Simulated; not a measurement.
**Geometry relaxation, with input and output: CH7Al (part 1 of 2)**

System: CH7Al.
Method: RKS PBE/cc-pVDZ.

The input holds or restrains some coordinates. It belongs to a series of runs on one base structure; here: pulled along the bonds that form and break, towards end B.

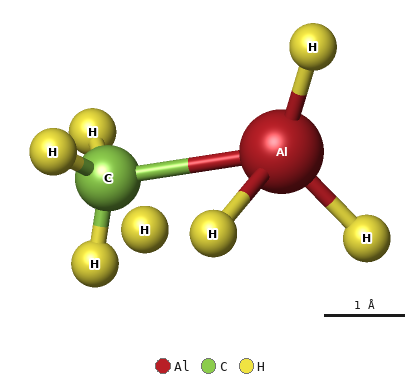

Fig. 1: The starting structure (ball-and-stick view, seen at a tilt). Sticks mark near contacts.

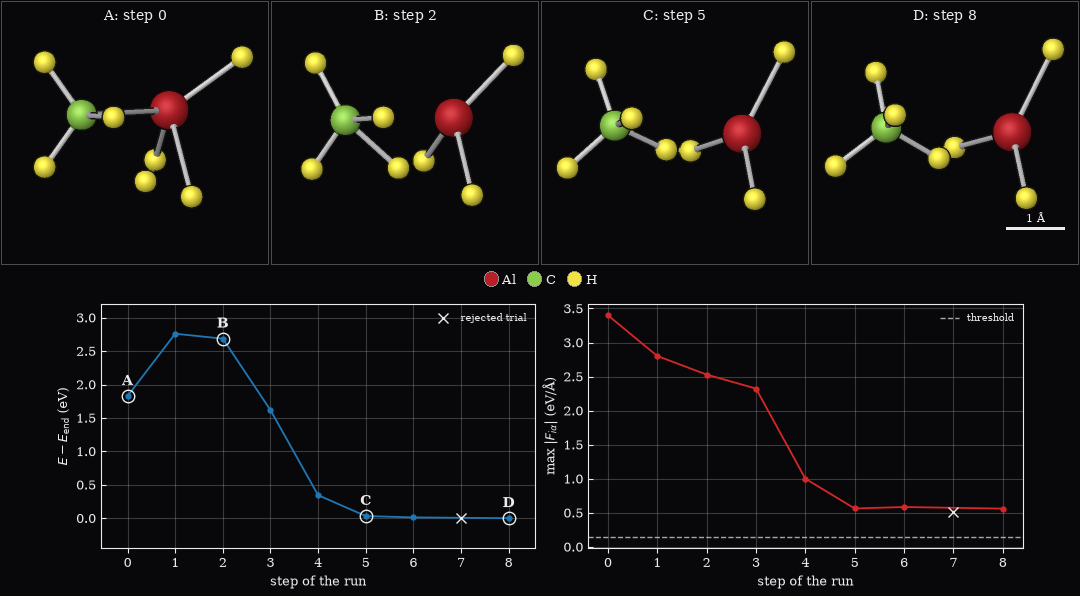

Fig. 2: Frames of the restrained relaxation (ball-and-stick view, seen at a tilt) above the curves, on which the letters mark them (the first geometry is step 0 here and step 1 in the log).

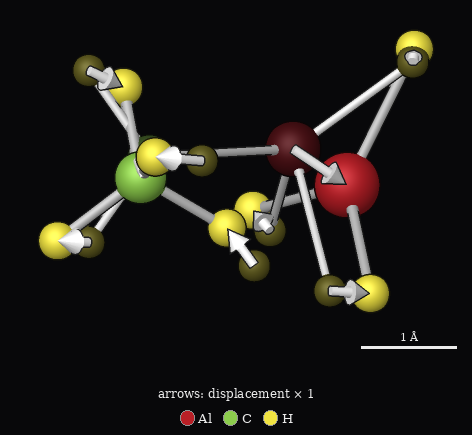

Fig. 3: Start (faint) and end (solid) with the displacements as white arrows, at true length (ball-and-stick view, seen at a tilt). The two geometries are laid on each other by the best rigid fit. After 8 geometry steps the energy has fallen by 1.828 eV. Largest force component: 3.4 eV/Å at the start, 0.56 eV/Å at the end. The line search rejected the trial step at point 7 (counted from 0) and went back. The largest move after the best rigid fit is that of Al1, 0.72 Å. Largest moves by element: Al 0.72 Å, H 0.64 Å, C 0.39 Å. Distances before and after: Al1–C2 2.320 → 3.165 Å, C2–H9 1.596 → 1.117 Å, Al1–H8 1.860 → 1.573 Å, Al1–H6 1.560 → 1.607 Å. New bonds form: C2–H9 (1.60 → 1.12 Å). Among the angles that change: H7–Al1–H8 92.7° → 119.5°, H6–Al1–H8 105.6° → 119.8°. (Atoms are counted from 1 in the order of the input.)

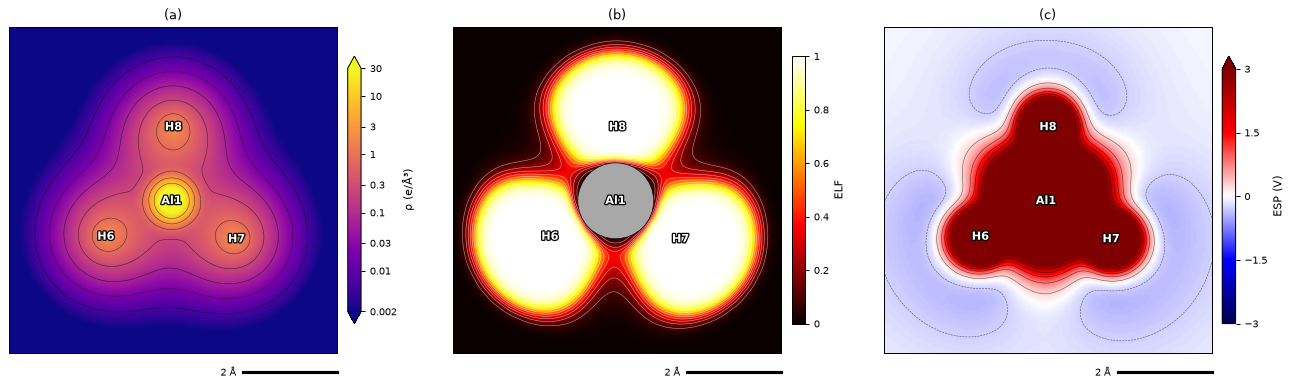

Fig. 4: (a) electron density; (b) ELF; (c) molecular electrostatic potential on the plane of atoms H6, Al1 and H7. Grey discs, where drawn, cover atomic cores. The section cuts through Al and H sites. Al–H (1.57 Å): ρ at the midpoint is about 0.53 e/Å³; the ELF climbs to about 1 towards the hydrogen, as it does in any bond to H.

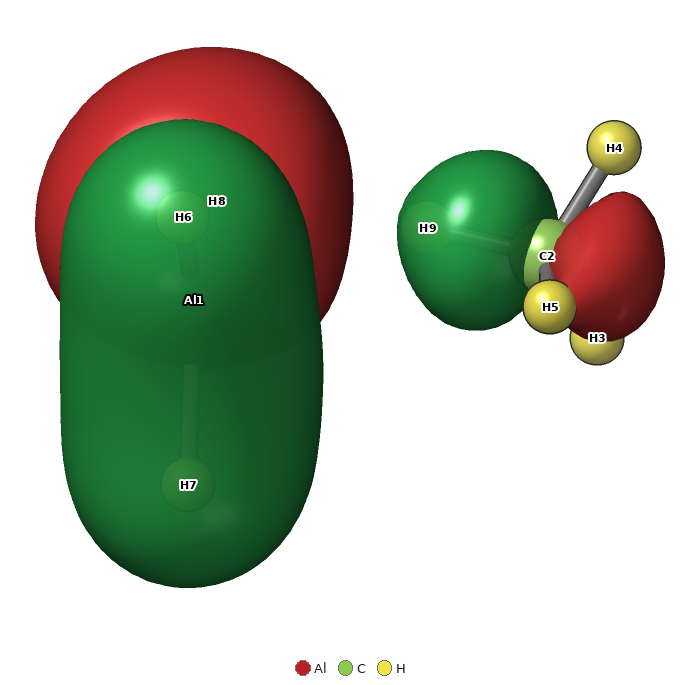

Fig. 5: One frontier orbital at ±0.08 Å⁻³ᐟ² (green and red are the two phases), seen at a tilt. The HOMO, at −7.04 eV. It lies mainly on H8 (40 %), Al1 (35 %), H7 (10 %) and H6 (10 %).

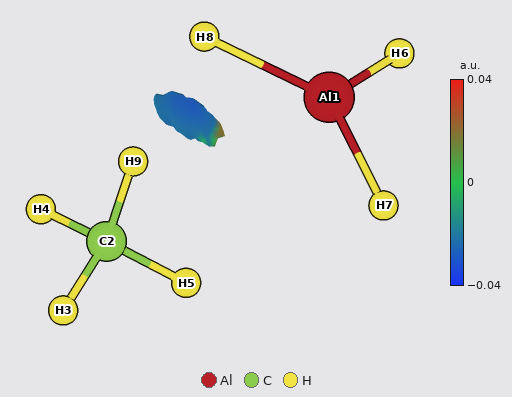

Fig. 6: Non-covalent interaction (NCI) plot: the surface where the reduced density gradient is 0.4, for densities under 0.05 a.u., coloured by sign(λ₂)ρ; seen at an oblique angle.

The input that produced these results follows, with the program's output.

**Input file**
```yaml
crystal:
  periodic: [false, false, false]
  atoms:
    - { symbol: Al, position_ang: [0.0, 0.0, 0.0] }
    - { symbol: C, position_ang: [0.0, 0.0, 2.32] }
    - { symbol: H, position_ang: [-0.9996, -0.3092, 2.6905] }
    - { symbol: H, position_ang: [0.7676, -0.7111, 2.6905] }
    - { symbol: H, position_ang: [0.232, 1.0203, 2.6905] }
    - { symbol: H, position_ang: [1.351, 0.0, -0.78] }
    - { symbol: H, position_ang: [-1.351, 0.0, -0.78] }
    - { symbol: H, position_ang: [-0.2382, -1.749, 0.5865] }
    - { symbol: H, position_ang: [-0.19, -1.3947, 1.5677] }
basis:
  gaussian: { orbitals: cc-pVDZ }
hamiltonian:
  xc: pbe
relax:
  f_tol: 0.15
  max_steps: 25
  restrain:
    - { distance: [0, 7], at: 1.56, k: 30.0 }
    - { distance: [8, 1], at: 1.11, k: 30.0 }
    - { distance: [0, 1], at: 3.17, k: 30.0 }
    - { distance: [8, 7], at: 1.86, k: 30.0 }
output:
  orbitals: {}
```

Run as:
```bash
dft run input.yaml --threads 1 --pin off --max-ram 2048MiB --backend cpu --events-out ev --progress --plain --runs-dir out
```

**The program's output**
```
The last accepted step is kept in [file] (removed where the run ends without a failure and the disk answers)
Engine: dft, aarch64-unknown-linux-gnu
Functional definition: PBE
  parameter kappa = 0.804
  parameter beta = 0.06672455060314922
  exchange = pbe_x(kappa = kappa, mu = beta*pi^2/3)
  correlation = pbe_c(beta = beta)
839 factors; their error is unknown
mean field evaluation 1: about -7731.6489 eV, gradient 5.3e1 eV
mean field evaluation 2: about -7712.5746 eV, gradient 8.4e1 eV
mean field evaluation 4: about -7739.2050 eV, gradient 4.3e0 eV
mean field evaluation 8: about -7739.2996 eV, gradient 4.5e-2 eV
mean field evaluation 16: about -7739.2683 eV, gradient 1.4e-5 eV
mean field -7739.26826257 eV, -284.4128627851 hartree, gradient 1.4e-5 eV, S^2 0.000000; 0 other end points of the search recorded, 0 dependent functions left out
the calculation of the forces begins
reference -7739.26830462 eV, -284.4128643303 hartree; 13, 13 occupied and 54, 54 virtual orbitals, 839 factors
relax step   1: F+E_penalty+E_count = -7739.26826257 eV  Δ(F+E_penalty+E_count) = +0.000e0 eV  max|allowed force component| = 3.400e0 eV/Å  E_restraint = 25.71085873 eV  max|allowed force component, restraints' pulls added| = 2.646e1 eV/Å  Δτ_max = 0.0000 Å  (24 SCF iters, accepted)
  distance Al 0 - H 7 = 1.8600 Å
  distance H 8 - C 1 = 1.5960 Å
  distance Al 0 - C 1 = 2.3200 Å
  distance H 8 - H 7 = 1.0443 Å
these checks for a lower state are left out or cut short: starts, cluster_reference, orbital_swaps, neighbouring_geometries, increment
839 factors; their error is unknown
mean field -7738.33664612 eV, -284.3786265119 hartree, gradient 1.8e-5 eV, S^2 0.000000; 0 other end points of the search recorded, 0 dependent functions left out
the calculation of the forces begins
reference -7738.33668883 eV, -284.3786280816 hartree; 13, 13 occupied and 54, 54 virtual orbitals, 839 factors
relax step   2: F+E_penalty+E_count = -7738.33664612 eV  Δ(F+E_penalty+E_count) = +9.316e-1 eV  max|allowed force component| = 2.802e0 eV/Å  E_restraint = 11.59117455 eV  max|allowed force component, restraints' pulls added| = 1.605e1 eV/Å  Δτ_max = 0.1950 Å  (32 SCF iters, accepted)
  distance Al 0 - H 7 = 1.7789 Å
  distance H 8 - C 1 = 1.4241 Å
  distance Al 0 - C 1 = 2.5586 Å
  distance H 8 - H 7 = 1.3576 Å
these checks for a lower state are left out or cut short: starts, cluster_reference, orbital_swaps, neighbouring_geometries, increment
839 factors; their error is unknown
mean field evaluation 32: about -7738.4105 eV, gradient 1.3e-5 eV
mean field -7738.41053044 eV, -284.3813417107 hartree, gradient 1.3e-5 eV, S^2 0.000000; 0 other end points of the search recorded, 0 dependent functions left out
the calculation of the forces begins
reference -7738.41057376 eV, -284.3813433027 hartree; 13, 13 occupied and 54, 54 virtual orbitals, 839 factors
relax step   3: F+E_penalty+E_count = -7738.41053044 eV  Δ(F+E_penalty+E_count) = -7.388e-2 eV  max|allowed force component| = 2.530e0 eV/Å  E_restraint = 3.09168600 eV  max|allowed force component, restraints' pulls added| = 8.255e0 eV/Å  Δτ_max = 0.1949 Å  (31 SCF iters, accepted)
  distance Al 0 - H 7 = 1.6737 Å
  distance H 8 - C 1 = 1.2481 Å
  distance Al 0 - C 1 = 2.8084 Å
  distance H 8 - H 7 = 1.6517 Å
these checks for a lower state are left out or cut short: starts, cluster_reference, orbital_swaps, neighbouring_geometries, increment
839 factors; their error is unknown
mean field -7739.47962077 eV, -284.4206300557 hartree, gradient 2.3e-5 eV, S^2 0.000000; 0 other end points of the search recorded, 0 dependent functions left out
the calculation of the forces begins
reference -7739.47966424 eV, -284.4206316530 hartree; 13, 13 occupied and 54, 54 virtual orbitals, 839 factors
relax step   4: F+E_penalty+E_count = -7739.47962077 eV  Δ(F+E_penalty+E_count) = -1.069e0 eV  max|allowed force component| = 2.324e0 eV/Å  E_restraint = 0.28769541 eV  max|allowed force component, restraints' pulls added| = 2.896e0 eV/Å  Δτ_max = 0.1946 Å  (30 SCF iters, accepted)
  distance Al 0 - H 7 = 1.5836 Å
  distance H 8 - C 1 = 1.1411 Å
  distance Al 0 - C 1 = 3.0407 Å
  distance H 8 - H 7 = 1.8293 Å
these checks for a lower state are left out or cut short: starts, cluster_reference, orbital_swaps, neighbouring_geometries, increment
839 factors; their error is unknown
mean field -7740.75146268 eV, -284.4673693837 hartree, gradient 1.6e-5 eV, S^2 0.000000; 0 other end points of the search recorded, 0 dependent functions left out
the calculation of the forces begins
reference -7740.75150679 eV, -284.4673710049 hartree; 13, 13 occupied and 54, 54 virtual orbitals, 839 factors
relax step   5: F+E_penalty+E_count = -7740.75146268 eV  Δ(F+E_penalty+E_count) = -1.272e0 eV  max|allowed force component| = 1.001e0 eV/Å  E_restraint = 0.02348275 eV  max|allowed force component, restraints' pulls added| = 1.240e0 eV/Å  Δτ_max = 0.1950 Å  (24 SCF iters, accepted)
  distance Al 0 - H 7 = 1.5691 Å
  distance H 8 - C 1 = 1.1307 Å
  distance Al 0 - C 1 = 3.1519 Å
  distance H 8 - H 7 = 1.8870 Å
these checks for a lower state are left out or cut short: starts, cluster_reference, orbital_swaps, neighbouring_geometries, increment
839 factors; their error is unknown
mean field -7741.06418400 eV, -284.4788616803 hartree, gradient 1.6e-5 eV, S^2 0.000000; 0 other end points of the search recorded, 0 dependent functions left out
the calculation of the forces begins
reference -7741.06422878 eV, -284.4788633259 hartree; 13, 13 occupied and 54, 54 virtual orbitals, 839 factors
```

Timing: the PBE/cc-pVDZ relaxation behind this (9 atoms in its input) took 16 s of wall time on one thread of Arm Neoverse V1, with a peak memory of 0.12 GiB. The host was shared, so the time is rough. The program was a development build.
